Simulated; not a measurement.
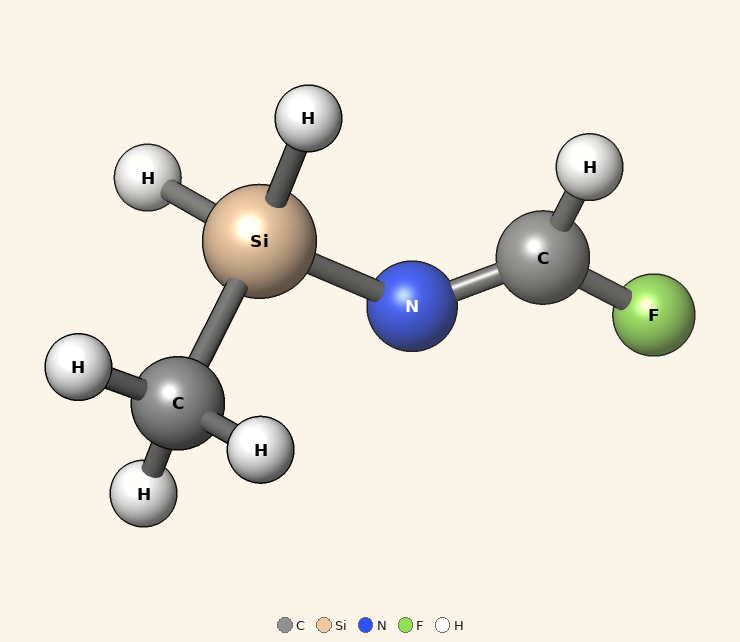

Starting geometry of the run.

Input:

```yaml
crystal:
  periodic: [false, false, false]
  atoms:
    - {symbol: C, position_ang: [-1.142401, 0.799730, 1.159465]}
    - {symbol: Si, position_ang: [0.281441, 0.719789, -0.032731]}
    - {symbol: N, position_ang: [0.056009, -0.648544, -1.084653]}
    - {symbol: C, position_ang: [0.853453, -1.578593, -1.228917]}
    - {symbol: F, position_ang: [0.593948, -2.598520, -2.055388]}
    - {symbol: H, position_ang: [-1.051985, 1.676329, 1.805703]}
    - {symbol: H, position_ang: [-1.170189, -0.089768, 1.792820]}
    - {symbol: H, position_ang: [-2.089446, 0.865398, 0.619779]}
    - {symbol: H, position_ang: [1.578671, 0.611665, 0.702258]}
    - {symbol: H, position_ang: [0.326347, 1.925438, -0.897978]}
    - {symbol: H, position_ang: [1.829649, -1.739921, -0.759957]}
basis:
  gaussian: {orbitals: "6-31G*"}
hamiltonian: {xc: {name: BLYP}}
md: {timestep: 2 fs, n_steps: 50, ensemble: nvt_nose_hoover, temperature: 700, initial_velocities: maxwell_boltzmann, seed: 956}
```

It was started with:

```sh
dft run in.yaml --threads 4 --pin off --events-out ev --progress --plain --max-ram 10444MiB
```

What the program printed (its end):

```
mean field -14253.37015148 eV, -523.8016917855 hartree, gradient 2.7e-5 eV, S^2 0.000000; 0 other end points of the search recorded, 0 dependent functions left out
the calculation of the forces begins
reference -14253.37044725 eV, -523.8017026549 hartree; 24, 24 occupied and 67, 67 virtual orbitals, 1108 factors
1108 factors; their error is unknown
mean field -14253.37015148 eV, -523.8016917855 hartree, gradient 3.2e-5 eV, S^2 0.000000; 1 other end points of the search recorded, 0 dependent functions left out
the calculation of the forces begins
reference -14253.37044725 eV, -523.8017026549 hartree; 24, 24 occupied and 67, 67 virtual orbitals, 1108 factors
md step    50: t =   100.00 fs  T =   519.1 K  F+E_penalty+E_count = -14253.37015148 eV  E_kin = 0.603876 eV  conserved = -14252.96963859 eV  (30 SCF iters)
Total energy: -14253.37044725 eV, -523.8017026549 hartree
Atom 0 at    -1.215592     1.102586     1.242076 Å, force    -0.564452    -2.647871    -1.081027 eV/Å
Atom 1 at     0.276876     0.712390     0.098321 Å, force     0.162486    -2.616735     0.137851 eV/Å
Atom 2 at    -0.004903    -0.719609    -1.080975 Å, force     0.614329    -1.037287    -0.037651 eV/Å
Atom 3 at     0.832965    -1.663875    -1.337424 Å, force     0.512391     2.055021     0.398631 eV/Å
Atom 4 at     0.702919    -2.710052    -2.256300 Å, force    -0.667127     1.005277     0.785793 eV/Å
Atom 5 at    -1.876211     1.795595     0.738213 Å, force    -0.466806     0.426012    -0.089865 eV/Å
Atom 6 at    -0.848729     1.486305     2.152053 Å, force     0.599507     0.973938     1.426068 eV/Å
Atom 7 at    -1.815247     0.161955     1.547388 Å, force     0.720112     1.102154    -0.624681 eV/Å
Atom 8 at     1.523666     0.322269     0.925435 Å, force    -0.499903     0.327022    -0.239701 eV/Å
Atom 9 at     0.572026     1.857954    -0.721456 Å, force     0.216369     0.833216    -0.639887 eV/Å
Atom 10 at     1.903544    -1.671707    -0.986208 Å, force    -0.626906    -0.420746    -0.035531 eV/Å
Dipole moment:     0.101410     0.295374     0.397036 e Å
```

Self-consistency was reached.

The run behind this (11 atoms in its input) took 31 s of wall time on 4 threads of Intel Xeon Platinum 8488C. The host was shared, so the time is rough. The program was a development build.
